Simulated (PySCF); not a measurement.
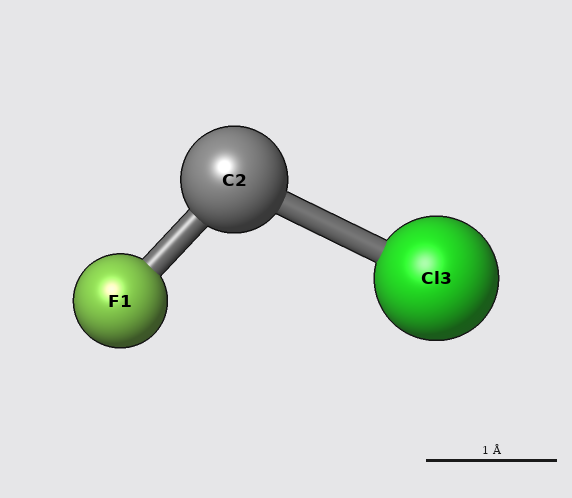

Orthographic view with a scale bar. The geometry was computed by an optimisation with PBE0-D3(BJ)/def2-SVP. No frequency run is at hand to confirm it as a minimum.

Write Cartesian coordinates in Å in the frame of the picture: x to the right, y up, z towards the viewer, origin at the mean of the atomic positions.

```xyz
3
CClF
F   -1.10  -0.37   0.00
C   -0.23   0.57   0.09
Cl   1.33  -0.20  -0.09
```

Run time: the PBE0-D3(BJ)/def2-SVP geometry optimisation behind this (3 atoms in its input) took 4.5 s of wall time on one thread of Arm Neoverse V2, with a peak memory of 0.25 GiB. The host was shared with other jobs, which can slow a run.
